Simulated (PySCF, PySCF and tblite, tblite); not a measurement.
**C5H14BP: a path driven as pyramidal inversion, and NMR exchange**

Aim: the barrier and rate of pyramidal inversion in C5H14BP (`CCC(C)(C)BP`), and what it does to NMR lines.

Programs: PySCF 2.14.0 with density-fitted response routines of our own, and tblite 0.8.0. All values are computed, except where a source is named. Atoms count from 0 throughout.

## 1. The molecule as given

21 atoms, charge 0, multiplicity 1; geometry from: force field or distance geometry start.

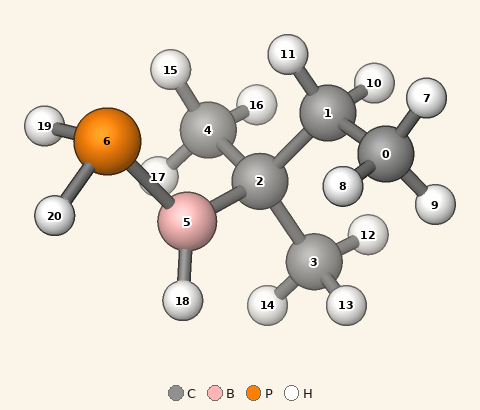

The starting geometry (carbon grey, boron pink, phosphorus orange, hydrogen white), atoms numbered.

## 2. GFN2-xTB relaxation, start minimum

Job settings and geometry (Å):

```
{"job": {"xc": "GFN2-xTB", "basis": "xTB", "kind": "relax"}, "charge": 0, "multiplicity": 1}
C     -1.238800     1.671300    -0.934300
C     -0.985700     0.847900     0.318800
C     -0.104000    -0.434100     0.110400
C     -0.786300    -1.377200    -0.911500
C      0.029600    -1.170900     1.460700
B      1.359400    -0.044900    -0.429900
P      2.519100     1.150100     0.564200
H     -1.792100     2.601300    -0.649000
H     -0.293500     1.972100    -1.422300
H     -1.880000     1.108800    -1.648400
H     -1.967800     0.547800     0.754600
H     -0.495700     1.499800     1.081000
H     -1.833000    -1.609600    -0.580600
H     -0.808900    -0.945200    -1.925100
H     -0.232100    -2.336700    -0.966400
H      0.476900    -0.507200     2.238700
H     -0.962900    -1.495200     1.827800
H      0.672200    -2.076400     1.347900
H      1.742700    -0.453300    -1.462700
H      2.917500     0.127500     1.529100
H      3.654500     0.941000    -0.303400
```

On the command line:

```sh
> OMP_NUM_THREADS=1 python ens_run.py task.json out
```

The driver reads the study from task.json and runs its stages one after another.

Log:

```text
step      E/eV     max force
  0    -586.80534    1.337
  1    -586.93459    0.839
  2    -586.99996    0.464
  3    -587.01278    0.336
  4    -587.02347    0.247
  5    -587.02809    0.157
  6    -587.03519    0.199
  7    -587.03953    0.208
  8    -587.04353    0.176
  9    -587.04624    0.173
 10    -587.04959    0.185
 11    -587.05457    0.241
 12    -587.06174    0.330
 13    -587.06908    0.289
 14    -587.07531    0.195
 15    -587.08116    0.177
 16    -587.08703    0.225
 17    -587.09286    0.206
 18    -587.09727    0.139
 19    -587.10034    0.118
 20    -587.10338    0.166
 21    -587.10722    0.199
 22    -587.11120    0.138
 23    -587.11441    0.149
 24    -587.11698    0.130
 25    -587.11926    0.143
 26    -587.12120    0.149
 27    -587.12273    0.068
 28    -587.12380    0.079
 29    -587.12464    0.075
 30    -587.12542    0.071
 31    -587.12629    0.069
 32    -587.12706    0.066
 33    -587.12776    0.063
 34    -587.12825    0.052
 35    -587.12868    0.057
 36    -587.12916    0.065
 37    -587.12973    0.058
 38    -587.13034    0.055
 39    -587.13093    0.047
 40    -587.13148    0.047
 41    -587.13195    0.050
 42    -587.13232    0.038
 43    -587.13260    0.040
 44    -587.13290    0.040
 45    -587.13325    0.050
 46    -587.13360    0.053
 47    -587.13392    0.045
 48    -587.13422    0.040
 49    -587.13455    0.045
 50    -587.13494    0.051
 51    -587.13534    0.044
 52    -587.13569    0.040
 53    -587.13601    0.037
 54    -587.13635    0.038
 55    -587.13665    0.045
 56    -587.13686    0.036
 57    -587.13700    0.023
 58    -587.13711    0.026
 59    -587.13720    0.024
 60    -587.13738    0.026
 61    -587.13757    0.031
 62    -587.13779    0.033
 63    -587.13801    0.035
 64    -587.13825    0.033
 65    -587.13849    0.034
 66    -587.13871    0.038
 67    -587.13892    0.038
 68    -587.13914    0.041
 69    -587.13941    0.037
 70    -587.13971    0.044
 71    -587.13997    0.039
 72    -587.14019    0.032
 73    -587.14042    0.039
 74    -587.14074    0.050
 75    -587.14116    0.060
 76    -587.14163    0.049
 77    -587.14199    0.042
 78    -587.14207    0.103
 79    -587.14257    0.048
 80    -587.14287    0.041
 81    -587.14344    0.048
 82    -587.14385    0.050
 83    -587.14431    0.055
 84    -587.14468    0.051
 85    -587.14546    0.060
 86    -587.14589    0.048
 87    -587.14639    0.039
 88    -587.14680    0.056
 89    -587.14729    0.080
 90    -587.14786    0.079
 91    -587.14877    0.085
 92    -587.14961    0.082
 93    -587.15041    0.057
 94    -587.15094    0.085
 95    -587.15154    0.048
 96    -587.15193    0.036
 97    -587.15228    0.029
 98    -587.15251    0.032
 99    -587.15274    0.029
100    -587.15289    0.029
101    -587.15306    0.033
102    -587.15320    0.032
103    -587.15337    0.034
104    -587.15357    0.044
105    -587.15385    0.044
106    -587.15422    0.052
107    -587.15463    0.046
108    -587.15496    0.042
109    -587.15521    0.050
110    -587.15550    0.039
111    -587.15580    0.026
112    -587.15595    0.027
113    -587.15611    0.021
114    -587.15621    0.021
115    -587.15633    0.020
116    -587.15646    0.020
117    -587.15658    0.029
118    -587.15670    0.031
119    -587.15682    0.036
120    -587.15695    0.025
121    -587.15709    0.022
122    -587.15723    0.023
123    -587.15734    0.021
124    -587.15744    0.026
125    -587.15753    0.026
126    -587.15763    0.021
127    -587.15772    0.026
128    -587.15779    0.019
129    -587.15787    0.014
130    -587.15793    0.016
131    -587.15798    0.016
132    -587.15802    0.013
133    -587.15807    0.014
134    -587.15812    0.016
135    -587.15818    0.017
136    -587.15824    0.015
137    -587.15829    0.017
138    -587.15835    0.016
139    -587.15841    0.013
140    -587.15846    0.014
141    -587.15849    0.012
142    -587.15852    0.011
143    -587.15855    0.009
144    -587.15857    0.012
145    -587.15859    0.011
146    -587.15861    0.009
147    -587.15862    0.008
148    -587.15863    0.008
149    -587.15864    0.007
150    -587.15865    0.007
151    -587.15866    0.006
152    -587.15866    0.005
153    -587.15867    0.005
154    -587.15867    0.004
155    -587.15868    0.005
156    -587.15868    0.006
157    -587.15869    0.007
158    -587.15870    0.007
159    -587.15870    0.007
160    -587.15871    0.006
161    -587.15872    0.006
162    -587.15873    0.008
163    -587.15873    0.006
164    -587.15874    0.005
165    -587.15874    0.003
166    -587.15874    0.004
167    -587.15875    0.005
168    -587.15875    0.005
169    -587.15875    0.003
170    -587.15875    0.003
```

Relaxing gained 0.353 eV and moved the atoms by 0.42 Å on average (rms).

## 3. Relaxed scan, inversion

Job settings and geometry (Å):

```
{"job": {"xc": "GFN2-xTB", "basis": "xTB", "coordinate": [["t", [20, 5, 19, 6], 0.3333333333333333], ["t", [5, 19, 20, 6], 0.3333333333333333], ["t", [19, 20, 5, 6], 0.3333333333333333]], "kind": "drive"}, "charge": 0, "multiplicity": 1}
C     -1.111840     1.702447    -0.816157
C     -0.880927     0.784995     0.378628
C     -0.080781    -0.488154     0.041381
C     -0.891823    -1.372663    -0.917414
C      0.107591    -1.279875     1.354583
B      1.387737    -0.194595    -0.505112
P      2.397693     1.277664     0.028643
H     -1.615724     2.612549    -0.497197
H     -0.160906     1.979096    -1.270479
H     -1.729010     1.221574    -1.570592
H     -1.847076     0.498489     0.804022
H     -0.338697     1.346995     1.145310
H     -1.892558    -1.547507    -0.524198
H     -0.980578    -0.908936    -1.895985
H     -0.402447    -2.335142    -1.047727
H      0.638732    -0.685143     2.095899
H     -0.862561    -1.553708     1.766180
H      0.674236    -2.191888     1.177758
H      1.855407    -0.889652    -1.326095
H      2.097211     1.364100     1.372285
H      3.627400     0.676297     0.205796
```

Log:

```text
point  coordinate     E/eV
  0     37.200     -587.07939
  1     25.200     -586.93651
  2     12.600     -586.83032
  3     -0.000     -586.79418
  4    -12.600     -586.83075
  5    -25.100     -586.93516
  6    -37.100     -587.07513
  7    -47.300     -587.14533
```

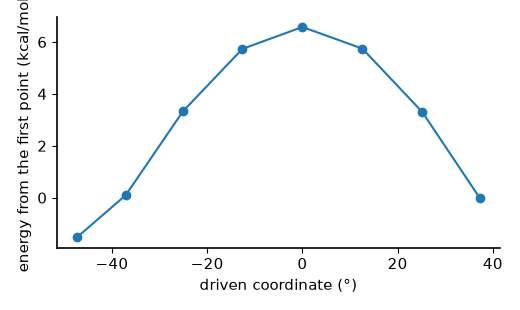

Energy along the scan.

## 4. Nudged elastic band, leg 1

Changed since step 3:

```diff
@@ -1,2 +1,2 @@
-{"job": {"xc": "GFN2-xTB", "basis": "xTB", "coordinate": [["t", [20, 5, 19, 6], 0.3333333333333333], ["t", [5, 19, 20, 6], 0.3333333333333333], ["t", [19, 20, 5, 6], 0.3333333333333333]], "kind": "drive"}, "charge": 0, "multiplicity": 1}
+{"job": {"xc": "GFN2-xTB", "basis": "xTB", "kind": "neb"}, "charge": 0, "multiplicity": 1}
 C     -1.111840     1.702447    -0.816157
```

Log:

```text
image   E - E0 / eV
  0       0.0000
  1       0.1188
  2       0.3643
  3       0.0906
  4       0.0119
  5       0.0076
  6       0.0054
```

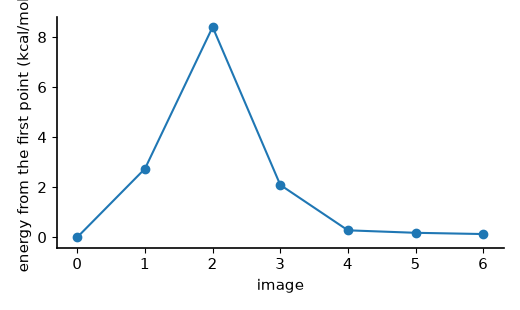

Energy along the band.

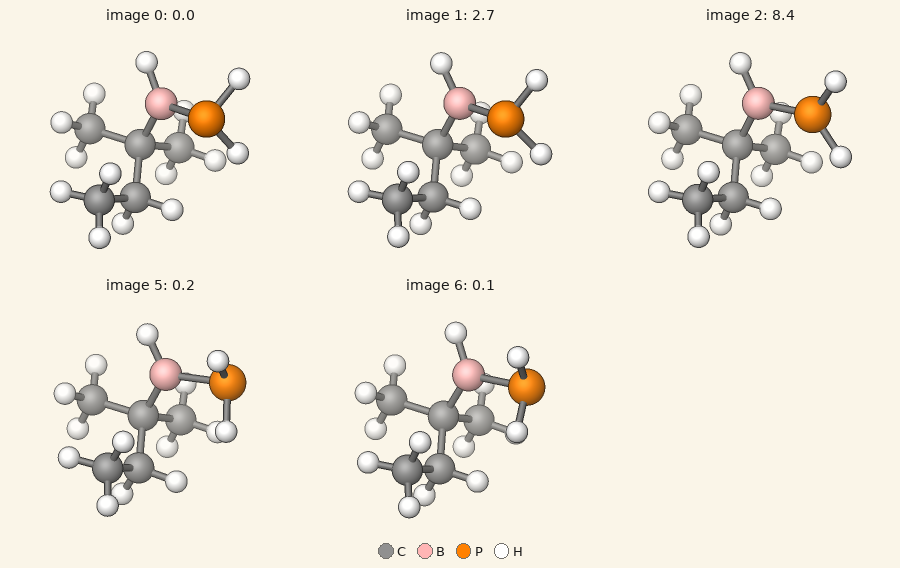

Images along the band, with energies in kcal/mol.

## 5. Saddle search, leg 1

Job settings and geometry (Å):

```
{"job": {"xc": "GFN2-xTB", "basis": "xTB", "kind": "saddle"}, "charge": 0, "multiplicity": 1}
C     -1.079578     1.685304    -0.819910
C     -0.872233     0.765232     0.376737
C     -0.103755    -0.531441     0.052631
C     -0.922829    -1.389947    -0.920602
C      0.037191    -1.320720     1.367595
B      1.375912    -0.246850    -0.513015
P      2.469890     0.863291     0.317781
H     -1.557670     2.611586    -0.503884
H     -0.125458     1.930570    -1.281650
H     -1.715072     1.218808    -1.568303
H     -1.845860     0.509849     0.803806
H     -0.312075     1.313480     1.142938
H     -1.933364    -1.541868    -0.543827
H     -0.985123    -0.922729    -1.900036
H     -0.455176    -2.364035    -1.045466
H      0.566569    -0.729695     2.114262
H     -0.943553    -1.581566     1.766073
H      0.596423    -2.239264     1.204688
H      1.815981    -0.811753    -1.441906
H      2.228897     1.644690     1.405684
H      3.760884     1.137059    -0.013596
```

Log:

```text
step      E/eV     max force
  0    -586.79441   0.0469
  1    -586.79610   0.0332
  2    -586.79631   0.0735
  3    -586.79639   0.0110
  4    -586.79663   0.0224
  5    -586.79687   0.0290
  6    -586.79714   0.0188
  7    -586.79739   0.0441
  8    -586.79728   0.0095
  9    -586.79746   0.0145
 10    -586.79763   0.0173
 11    -586.79780   0.0116
 12    -586.79796   0.0269
 13    -586.79808   0.0326
 14    -586.79816   0.0057
 15    -586.79800   0.0522
 16    -586.79818   0.0057
 17    -586.79819   0.0014
lowest wavenumbers (cm-1): -456.9 34.6 117.4 158.0 208.1 214.9
```

Point group C1; 1 imaginary mode, 457i cm⁻¹, carried by H19, H20, P6. Steps downhill from it reached both ends.

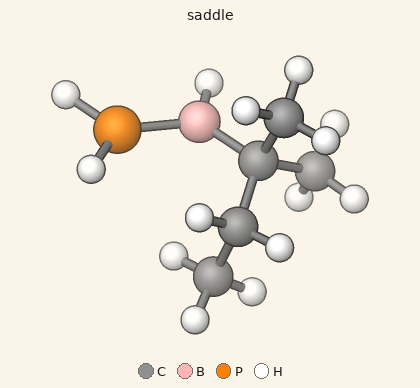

The saddle point.

## 6. Shieldings, start: PBE0/pcSseg-1

Job settings and geometry (Å):

```
{"job": {"kind": "nmr", "xc": "PBE0", "basis": "pcSseg-1", "pop": false}, "charge": 0, "multiplicity": 1}
C     -1.111840     1.702447    -0.816157
C     -0.880927     0.784995     0.378628
C     -0.080781    -0.488154     0.041381
C     -0.891823    -1.372663    -0.917414
C      0.107591    -1.279875     1.354583
B      1.387737    -0.194595    -0.505112
P      2.397693     1.277664     0.028643
H     -1.615724     2.612549    -0.497197
H     -0.160906     1.979096    -1.270479
H     -1.729010     1.221574    -1.570592
H     -1.847076     0.498489     0.804022
H     -0.338697     1.346995     1.145310
H     -1.892558    -1.547507    -0.524198
H     -0.980578    -0.908936    -1.895985
H     -0.402447    -2.335142    -1.047727
H      0.638732    -0.685143     2.095899
H     -0.862561    -1.553708     1.766180
H      0.674236    -2.191888     1.177758
H      1.855407    -0.889652    -1.326095
H      2.097211     1.364100     1.372285
H      3.627400     0.676297     0.205796
```

Log:

```text
coarse grid: 16824 points
cycle   1  E = -564.5898479218  dE =  4.435e-01  |g| = 4.372e-01  |ddm| = 3.823e+00
cycle   2  E = -564.5721615727  dE =  1.769e-02  |g| = 5.151e-01  |ddm| = 9.766e-01
cycle   3  E = -564.6446940922  dE = -7.253e-02  |g| = 5.074e-02  |ddm| = 6.002e-01
cycle   4  E = -564.6452092836  dE = -5.152e-04  |g| = 2.569e-02  |ddm| = 8.428e-02
cycle   5  E = -564.6453672558  dE = -1.580e-04  |g| = 3.864e-03  |ddm| = 2.798e-02
cycle   6  E = -564.6453708916  dE = -3.636e-06  |g| = 1.286e-03  |ddm| = 5.791e-03
final grid: 154384 points
cycle   7  E = -564.6888504337  dE = -8.500e-05  |g| = 1.006e-02  |ddm| = 5.348e-02
cycle   8  E = -564.6888372451  dE =  1.319e-05  |g| = 1.224e-02  |ddm| = 2.123e-02
cycle   9  E = -564.6888770223  dE = -3.978e-05  |g| = 9.261e-04  |ddm| = 1.287e-02
cycle  10  E = -564.6888772214  dE = -1.991e-07  |g| = 3.287e-04  |ddm| = 1.553e-03
cycle  11  E = -564.6888772481  dE = -2.675e-08  |g| = 5.197e-05  |ddm| = 3.229e-04
cycle  12  E = -564.6888772487  dE = -6.347e-10  |g| = 1.577e-05  |ddm| = 7.388e-05
converged SCF energy = -564.6888772487

GIAO shielding tensors (ppm)
atom      isotropic    diamagn.    paramagn.     s11        s22        s33       span
  0 C      171.258     248.094     -76.836    157.319    171.222    185.233     27.914
  1 C      147.351     249.175    -101.823    130.138    142.501    169.414     39.276
  2 C      147.605     246.683     -99.079    124.196    146.560    172.058     47.862
  3 C      158.749     248.239     -89.490    130.580    162.176    183.491     52.910
  4 C      158.654     248.985     -90.331    134.544    156.106    185.311     50.767
  5 B        1.625     197.831    -196.206    -93.589    -23.855    122.321    215.910
  6 P      519.667     969.120    -449.453    432.332    521.010    605.661    173.329
  7 H       30.674      29.096       1.578     26.229     27.372     38.422     12.193
  8 H       30.922      31.186      -0.264     25.279     31.585     35.901     10.622
  9 H       30.661      31.038      -0.377     25.556     30.222     36.206     10.650
 10 H       30.600      33.437      -2.837     26.753     30.140     34.907      8.154
 11 H       29.763      34.480      -4.717     27.040     28.908     33.342      6.302
 12 H       31.217      31.988      -0.771     27.394     29.149     37.109      9.715
 13 H       29.997      32.066      -2.069     25.472     28.742     35.776     10.304
 14 H       30.431      31.637      -1.206     26.583     27.967     36.744     10.161
 15 H       30.948      32.466      -1.518     26.175     29.983     36.686     10.512
 16 H       30.745      31.813      -1.069     27.660     28.276     36.298      8.638
 17 H       30.871      31.563      -0.692     26.736     28.106     37.771     11.035
 18 H       22.935      32.182      -9.247     14.931     26.134     27.738     12.807
 19 H       28.857      31.870      -3.013     23.725     28.899     33.947     10.222
 20 H       29.102      30.134      -1.031     24.491     25.818     36.998     12.507
```

Wall time 22 s (1 thread of Intel Xeon 6975P-C, shared host); peak memory 0.89 GiB.

This run: HOMO -7.37 eV, LUMO -1.36 eV; dipole 1.06 D.

## 7. Shieldings, saddle of leg 1: PBE0/pcSseg-1

Job settings and geometry (Å):

```
{"job": {"kind": "nmr", "xc": "PBE0", "basis": "pcSseg-1", "pop": false}, "charge": 0, "multiplicity": 1}
C     -1.024239     1.697225    -0.733644
C     -0.837043     0.739363     0.436773
C     -0.096732    -0.563881     0.081571
C     -0.899925    -1.347830    -0.965583
C     -0.038950    -1.419020     1.362469
B      1.420003    -0.337695    -0.400723
P      2.403666     1.023589     0.144490
H     -1.456855     2.633887    -0.386742
H     -0.067303     1.914789    -1.206619
H     -1.690016     1.275994    -1.482171
H     -1.819123     0.491842     0.851114
H     -0.272149     1.251422     1.223830
H     -1.933736    -1.470350    -0.643769
H     -0.894016    -0.839133    -1.925958
H     -0.467056    -2.335244    -1.108590
H      0.487097    -0.888736     2.154883
H     -1.044830    -1.650374     1.711632
H      0.482568    -2.355346     1.176270
H      1.964264    -1.119591    -1.086077
H      2.065772     2.074100     0.940187
H      3.718602     1.224987    -0.143341
```

Log:

```text
coarse grid: 16824 points
cycle   1  E = -564.5674928183  dE =  5.429e-01  |g| = 4.756e-01  |ddm| = 3.855e+00
cycle   2  E = -564.5281369142  dE =  3.936e-02  |g| = 6.036e-01  |ddm| = 1.234e+00
cycle   3  E = -564.6351491881  dE = -1.070e-01  |g| = 6.581e-02  |ddm| = 8.157e-01
cycle   4  E = -564.6360860593  dE = -9.369e-04  |g| = 2.892e-02  |ddm| = 9.023e-02
cycle   5  E = -564.6362905613  dE = -2.045e-04  |g| = 3.994e-03  |ddm| = 3.105e-02
cycle   6  E = -564.6362945810  dE = -4.020e-06  |g| = 1.465e-03  |ddm| = 6.211e-03
final grid: 154384 points
cycle   7  E = -564.6789169145  dE = -7.009e-05  |g| = 9.875e-03  |ddm| = 4.712e-02
cycle   8  E = -564.6789010651  dE =  1.585e-05  |g| = 1.242e-02  |ddm| = 2.140e-02
cycle   9  E = -564.6789425411  dE = -4.148e-05  |g| = 1.150e-03  |ddm| = 1.346e-02
cycle  10  E = -564.6789428948  dE = -3.537e-07  |g| = 3.447e-04  |ddm| = 1.794e-03
cycle  11  E = -564.6789429268  dE = -3.198e-08  |g| = 5.970e-05  |ddm| = 3.775e-04
cycle  12  E = -564.6789429276  dE = -7.915e-10  |g| = 2.477e-05  |ddm| = 9.066e-05
converged SCF energy = -564.6789429276

GIAO shielding tensors (ppm)
atom      isotropic    diamagn.    paramagn.     s11        s22        s33       span
  0 C      172.458     248.009     -75.551    160.406    171.879    185.088     24.682
  1 C      147.252     249.590    -102.338    131.956    141.138    168.661     36.705
  2 C      152.893     245.172     -92.279    137.058    150.846    170.775     33.716
  3 C      158.970     247.939     -88.969    133.973    159.316    183.623     49.650
  4 C      153.164     247.907     -94.742    129.115    146.557    183.821     54.707
  5 B       44.806     196.348    -151.542    -26.728     32.061    129.084    155.812
  6 P      456.594     971.836    -515.242    352.469    450.693    566.621    214.152
  7 H       30.744      29.602       1.142     26.320     27.456     38.457     12.137
  8 H       30.393      31.630      -1.237     24.848     31.172     35.160     10.311
  9 H       30.715      31.071      -0.356     25.642     29.961     36.540     10.898
 10 H       30.570      33.537      -2.967     26.383     30.175     35.152      8.769
 11 H       30.197      35.063      -4.866     27.793     28.748     34.050      6.257
 12 H       31.232      31.798      -0.566     27.404     28.908     37.384      9.979
 13 H       30.186      31.794      -1.607     25.744     28.823     35.991     10.247
 14 H       30.495      31.234      -0.739     26.560     28.107     36.817     10.257
 15 H       30.909      31.649      -0.739     26.388     29.619     36.721     10.333
 16 H       30.753      31.479      -0.726     27.449     28.063     36.747      9.298
 17 H       30.495      30.889      -0.394     26.742     27.756     36.986     10.243
 18 H       25.028      30.830      -5.802     21.065     25.986     28.031      6.966
 19 H       27.654      32.389      -4.734     22.560     26.121     34.281     11.721
 20 H       28.003      30.193      -2.190     23.294     24.348     36.366     13.072
```

It took 22 s on 1 thread of Intel Xeon 6975P-C, shared host; peak memory 0.9 GiB.

In short: HOMO -6.81 eV, LUMO -0.56 eV; dipole 1.03 D.

(Continued in part 2 of 2.)
